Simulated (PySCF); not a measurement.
**One shape, several levels: C3H7FO (SMILES COC(C)F)**

Aim: a comparison of 6 runs (HF/STO-3G, HF/def2-SVP, HF/6-311G**, B3LYP/6-31G*, PBE0/def2-SVP) of C3H7FO. The job is set up through a Python script.

Program for the calculation: PySCF 2.14.0.

**1. The system as given**

The species is C3H7FO (12 atoms), meant as a singlet with charge 0. SMILES: `COC(C)F`. Geometry: relaxed at PBE0-D4/def2-TZVP. This is one conformer, not always the lowest.

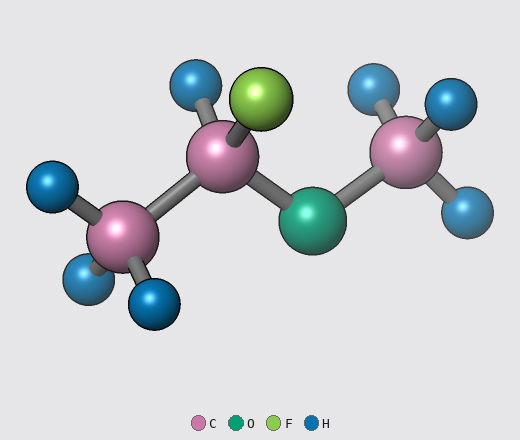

The structure, seen from a chosen angle (carbon pink, oxygen teal, fluorine green, hydrogen blue).

**2. Energy and gradient at HF/STO-3G (run 1)**

The input, run.py:

```python
# COC(C)F
import pyscf.grad
from pyscf import gto, scf

system = gto.M(
    atom=[
    ('C', (-1.782000, 0.551800, -0.021300)),
    ('O', (-0.431900, 0.559200, -0.434200)),
    ('C', (0.370400, -0.304400, 0.262900)),
    ('C', (1.734100, -0.335000, -0.360300)),
    ('F', (0.487000, 0.124200, 1.583400)),
    ('H', (-2.326200, 1.202600, -0.704100)),
    ('H', (-2.202500, -0.460300, -0.076900)),
    ('H', (-1.887500, 0.927400, 0.999900)),
    ('H', (-0.091800, -1.301500, 0.327900)),
    ('H', (2.145300, 0.675100, -0.381200)),
    ('H', (1.667700, -0.713400, -1.381000)),
    ('H', (2.394100, -0.980800, 0.218900)),
],
    max_memory=1860,
    basis='sto-3g',
    verbose=4,
)

calc0 = scf.RHF(system)
calc0.conv_tol = 1e-10
calc0.kernel()
if not calc0.converged:
    calc0 = calc0.newton().run(calc0.mo_coeff, calc0.mo_occ)

etot = calc0.e_tot
print('E(%s) = %.9f' % ('HF', etot))
grad = calc0.Gradients().kernel()
dip = calc0.dip_moment()
pop, q = calc0.mulliken_pop()
```

Command:

```console
$ OMP_NUM_THREADS=1 python run.py
```

What it wrote:

```text
PySCF version 2.14.0

[... 64 lines left out ...]
converged SCF energy = -288.17197486437
[... 12 lines left out ...]
Dipole moment(X, Y, Z, Debye): -0.49755, -0.97920, -0.33863
[... 45 lines left out ...]
charge of   11H =      0.07318
```

Run time: 2.1 s. Hardware: 1 thread of Intel Xeon at 2.70GHz, shared host; peak memory 0.12 GiB.

**3. Energy and gradient at HF/def2-SVP (run 2)**

The input, run.py:

```python
import pyscf.grad
from pyscf import gto, scf

mol = gto.Mole()
mol.atom = '''
C     -1.782000     0.551800    -0.021300
O     -0.431900     0.559200    -0.434200
C      0.370400    -0.304400     0.262900
C      1.734100    -0.335000    -0.360300
F      0.487000     0.124200     1.583400
H     -2.326200     1.202600    -0.704100
H     -2.202500    -0.460300    -0.076900
H     -1.887500     0.927400     0.999900
H     -0.091800    -1.301500     0.327900
H      2.145300     0.675100    -0.381200
H      1.667700    -0.713400    -1.381000
H      2.394100    -0.980800     0.218900
'''
mol.verbose = 3
mol.charge = 0
mol.basis = 'def2-svp'
mol.spin = 0
mol.max_memory = 1860
mol.build()

mf = scf.RHF(mol)
mf.conv_tol = 1e-10
mf.kernel()
if not mf.converged:
    mf = mf.newton().run(mf.mo_coeff, mf.mo_occ)

energy = mf.e_tot
print(f'total energy: {energy:.8f} hartree')
grad = mf.Gradients().kernel()
dip = mf.dip_moment()
pop, q = mf.mulliken_pop()
```

Command:

```console
$ OMP_NUM_THREADS=1 python run.py
```

What it wrote:

```text
converged SCF energy = -291.752167270472
total energy: -291.75216727 hartree
[... 8 lines left out ...]
Dipole moment(X, Y, Z, Debye): -0.88549, -1.28943, -0.95288
[... 118 lines left out ...]
charge of   11H =      0.04354
```

It took 20 s on 1 thread of Intel Xeon at 2.70GHz, shared host; peak memory 0.23 GiB.

Runs 3 to 5 aren't shown in full; the table further down has their settings and results.

**4. Energy and gradient at PBE0/def2-SVP (run 6)**

The input, calc.py:

```python
from pyscf import gto, dft

mol = gto.M(
    atom='''
C   -1.782000   0.551800  -0.021300
O   -0.431900   0.559200  -0.434200
C    0.370400  -0.304400   0.262900
C    1.734100  -0.335000  -0.360300
F    0.487000   0.124200   1.583400
H   -2.326200   1.202600  -0.704100
H   -2.202500  -0.460300  -0.076900
H   -1.887500   0.927400   0.999900
H   -0.091800  -1.301500   0.327900
H    2.145300   0.675100  -0.381200
H    1.667700  -0.713400  -1.381000
H    2.394100  -0.980800   0.218900
''',
    basis='def2-svp',
    charge=0,
    max_memory=1860,
    verbose=4,
)

calc0 = dft.RKS(mol, xc='pbe0')
calc0.conv_tol = 1e-10
calc0.grids.level = 5
calc0.kernel()
if not calc0.converged:
    calc0 = calc0.newton().run(calc0.mo_coeff, calc0.mo_occ)

energy = calc0.e_tot
print('E(%s) = %.9f' % ('PBE0', energy))
grad = calc0.nuc_grad_method().kernel()
dip = calc0.dip_moment()
pop, q = calc0.mulliken_pop()
```

Command:

```console
$ OMP_NUM_THREADS=1 python calc.py
```

What it wrote:

```text
PySCF version 2.14.0

[... 79 lines left out ...]
converged SCF energy = -293.052806612119
[... 13 lines left out ...]
Dipole moment(X, Y, Z, Debye): -0.76190, -1.04671, -0.82529
[... 118 lines left out ...]
charge of   11H =      0.05197
```

Run time: 56 s. Hardware: 1 thread of Intel Xeon at 2.70GHz, shared host; peak memory 1.1 GiB.

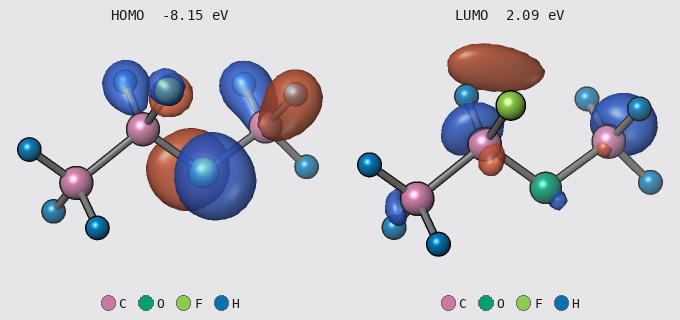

Frontier orbitals of this run, surfaces at ±0.2 Å^-3/2.

**5. Overview of the runs**

| run | level | integration grid | Cartesian functions | energy (Eh) | dipole moment (D) | HOMO energy (eV) | LUMO energy (eV) | wall time |
| --- | --- | --- | --- | --- | --- | --- | --- | --- |
| 1 | HF/STO-3G | – | no | -288.171975 | 1.15 | -9.51 | 14.75 | 2.1 s |
| 2 | HF/def2-SVP | – | no | -291.752167 | 1.83 | -12.47 | 5.01 | 20 s |
| 3 | HF/6-311G** | – | no | -292.053323 | 1.81 | -12.41 | 4.33 | 23 s |
| 4 | B3LYP/6-31G* (spherical functions) | 5 | no | -293.585045 | 1.39 | -7.67 | 2.72 | 40 s |
| 5 | B3LYP/6-31G* (Cartesian functions) | 5 | yes | -293.589281 | 1.39 | -7.68 | 2.71 | 41 s |
| 6 | PBE0/def2-SVP | 5 | no | -293.052807 | 1.54 | -8.15 | 2.09 | 56 s |

**6. Outcome**

| quantity | value |
| --- | --- |
| run 6: total energy | -293.05281 Eh |
| run 6: dipole moment | 1.54 D |
| run 6: HOMO energy | -8.15 eV |
| run 6: LUMO energy | 2.09 eV |
| run 6: HOMO–LUMO gap | 10.24 eV |
| run 6: largest force on an atom | 0.559 eV/Å |

**Reading.** The dipole moment (its size) runs from 1.15 D (HF/STO-3G) to 1.83 D (HF/def2-SVP). The HOMO–LUMO gap runs from 10.24 eV (PBE0/def2-SVP) to 24.27 eV (HF/STO-3G). The two ends differ in method and basis. Totals of different functionals can't be ranked against each other. In run 1 the basis is minimal, so the values are rough. All runs together took 3 min, the longest 56 s.
